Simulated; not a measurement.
# Density of states of glassy 89SiO₂-11BaO (mol %)

Glassy 89SiO₂-11BaO (mol %). The cell has 165 atoms. It was melted and quenched with a classical force field, then relaxed with the functional used here. Computed with PBE (a plane-wave cutoff of 420 eV and the Γ point alone). The curves show what each element contributes.

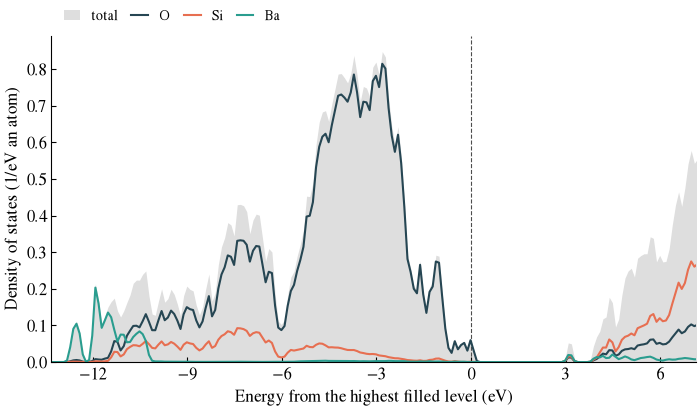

The gap between the highest filled and the lowest empty level is 3.1 eV. Only the Γ point was run; other k-points may narrow this a little. The uppermost 1.5 eV of filled states are almost all O p. Above the gap the curves fall short of the total, since atomic orbitals describe the empty states only in part. The lone peak at 3.1 eV is a single level: the Γ point catches only the bottom of that band, and more k-points would fill the empty stretch above it. Gaps from PBE are as a rule too small. This cell is one sample of the disorder; single levels at the edges of the gap, and with them its width, differ from sample to sample.

Run time: 63 s on 4 threads of Intel Xeon Platinum 8488C (Sapphire Rapids), shared host (SCF and DOS, PBE, Ba2Si17O36, 165 atoms, k-mesh 1×1×1, cutoff 420 eV).
